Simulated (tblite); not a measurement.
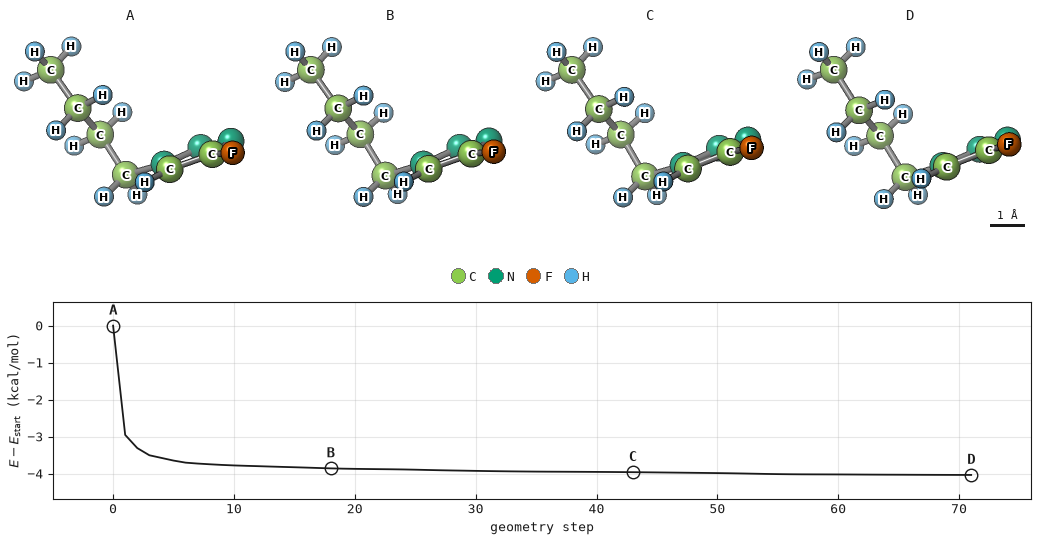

Frames of a relaxation of C₆H₁₀FN₃, marked on the history of the run. Style: ball-and-stick. Shown from a free direction.

The calculation used GFN2-xTB geometry optimisation, gas phase (tblite 0.8.0). 

What happens along the run?

Answer. After 71 geometry steps the energy has fallen by 4.03 kcal/mol. The atom that moves furthest after the best rigid fit is the F atom (0.28 Å). By element the largest moves are F 0.28 Å, H 0.17 Å, C 0.16 Å, N 0.11 Å. Near-neighbour distances that change, for instance: N–N 1.335 → 1.282 Å, N–N 1.348 → 1.323 Å, C–F 1.346 → 1.326 Å, C–C 1.504 → 1.523 Å. Bond angles that change, for instance: H–C–H 106.4° → 109.5°, C–C–N 114.3° → 111.1°, C–C–F 124.6° → 127.7°. From step 0 to 18: the F atom moves most (0.08 Å), energy −3.86 kcal/mol. From step 18 to 43: the F atom moves most (0.13 Å), energy −0.10 kcal/mol. From step 43 to 71: the F atom moves most (0.13 Å), energy −0.07 kcal/mol.

Time and hardware: the GFN2-xTB geometry optimisation behind this (20 atoms in its input) took 0.55 s on one thread of Arm Neoverse V1, with a peak memory of 0.18 GiB. The host was shared, so the time is rough.
